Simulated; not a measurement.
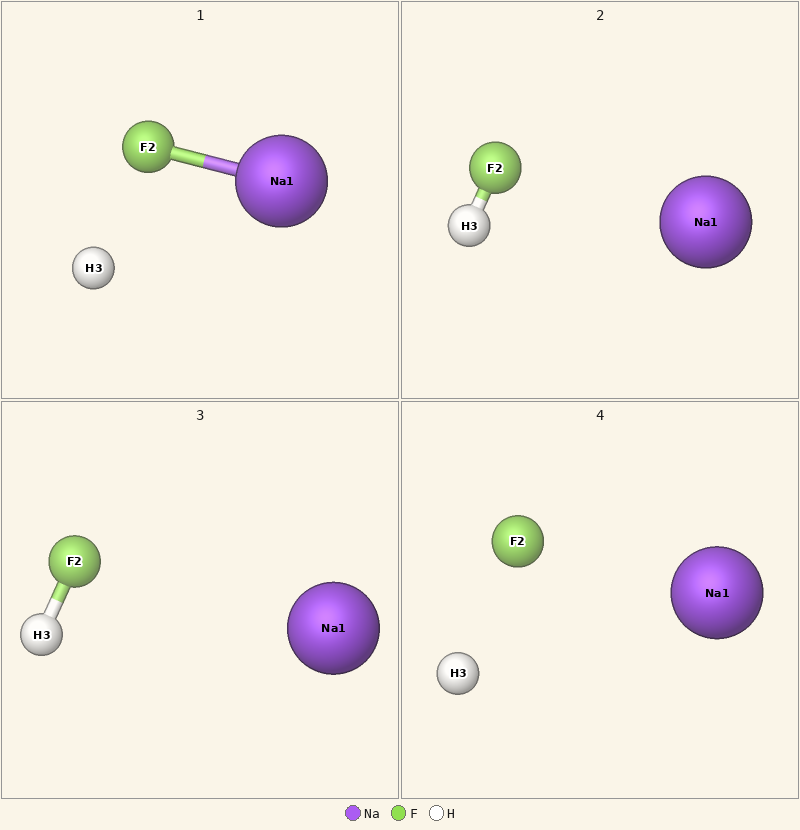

The system Na + FH, spin multiplicity 2. 
- Coordinates scanned: (1) distance Na1–F2; (2) distance F2–H3.
- Nothing is relaxed (the angle Na1–F2–H3 is fixed at 100 degrees).
- The scan uses a 17 × 17 grid. At 19 points there is no value.
- Points are written as (first, second).
- All energies are given in kcal/mol relative to the lowest grid point.
- Computed with an electronic-structure code, UKS PBE-D4/def2-SVPD.

The numbered pictures are structures from this grid.

Rank them by energy, lowest first.

2, at (3.111 Å, 0.889 Å): 2.3 kcal/mol; 3, at (3.826 Å, 1.124 Å): 16 kcal/mol; 1, at (1.969 Å, 1.864 Å): 25 kcal/mol; 4, at (2.944 Å, 2.031 Å): 56 kcal/mol.

The map, with the structures marked:

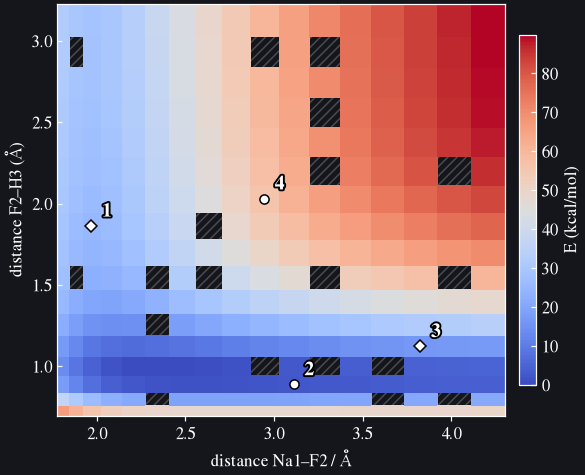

In the figure: one coloured cell a grid point, hatched blanks where no value was computed.

Cost: the run behind this (3 atoms in its input) needed 14 min (wall time) on one thread of Arm Neoverse V2. Command: `dft run input.yaml --threads 1 --pin off --max-ram 2560MiB --backend cpu --events-out ev --progress --plain --runs-dir out`. The host was shared, and the program was a development build.
